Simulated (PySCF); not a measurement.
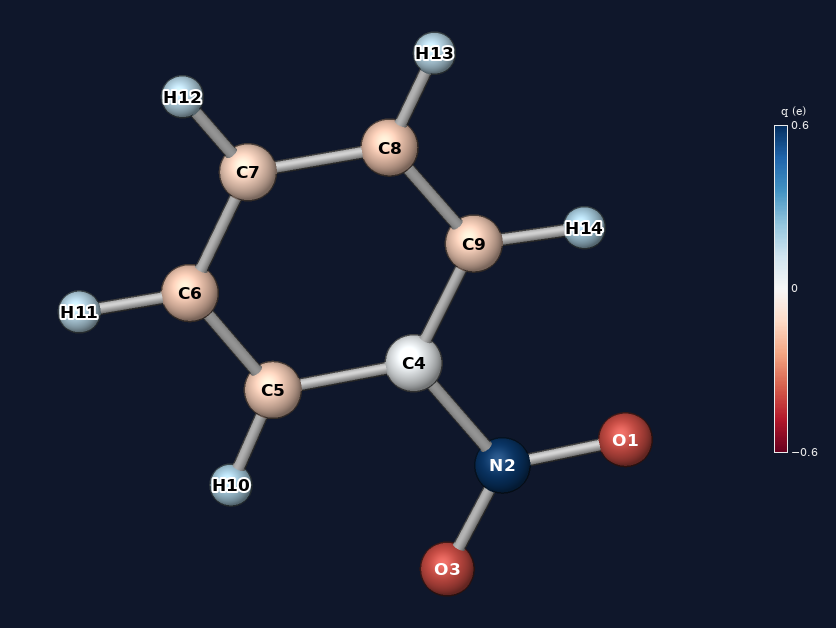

Atoms are coloured by their IAO charges. Computed geometry: PBE0-D3(BJ)/def2-TZVP optimisation. No frequency run is at hand to confirm it as a minimum. Properties computed with PBE0/pcSseg-2, gas phase (PySCF 2.14.0).

Give the IAO charges atom by atom.

```tsv
atom	value (e)
O1	−0.39
N2	0.58
O3	−0.39
C4	0.03
C5	−0.14
C6	−0.15
C7	−0.13
C8	−0.15
C9	−0.14
H10	0.19
H11	0.17
H12	0.16
H13	0.17
H14	0.19
```

Time and hardware: the PBE0/pcSseg-2 NMR shielding run behind this (14 atoms in its input) took 82 s of wall time on 2 threads of Intel Xeon Platinum 8259CL, with a peak memory of 2.6 GiB. The host was shared with other jobs.
